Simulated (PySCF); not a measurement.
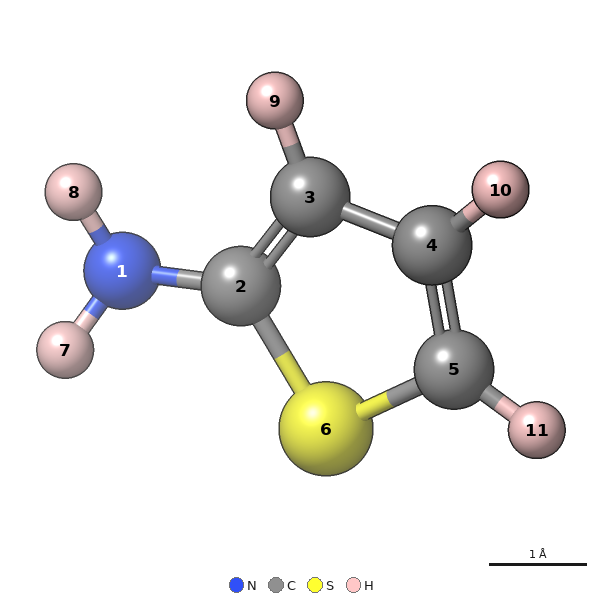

Orthographic view. Atoms fade into the background with distance from the viewer. The geometry was computed by an optimisation with PBE0-D3(BJ)/def2-TZVP. No frequency run is at hand to confirm it as a minimum.

Give the geometry as a Z-matrix, atoms in numerical order, with these reference atoms: 2 to 1; 3 to 2, 1; 4 to 3, 2, 1; 5 to 4, 3, 2; 6 to 5, 4, 3; 7 to 1, 2, 3; 8 to 1, 7, 2; 9 to 3, 2, 1; 10 to 4, 5, 6; 11 to 5, 4, 10.

```
N  
C    1   1.387
C    2   1.367   1   128.6
C    3   1.420   2   112.6   1  -175.8
C    4   1.358   3   113.3   2    -0.2
S    5   1.719   4   111.0   3     0.8
H    1   1.008   2   114.7   3  -145.5
H    1   1.008   7   110.9   2  -129.4
H    3   1.082   2   123.1   1     4.4
H    4   1.082   5   123.1   6  -179.9
H    5   1.078   4   129.0  10     0.5
```

Timing: the PBE0-D3(BJ)/def2-TZVP geometry optimisation behind this (11 atoms in its input) took 3.8 min of wall time on one thread of AMD EPYC 7R43, with a peak memory of 1 GiB. The host was shared, so the time is rough.
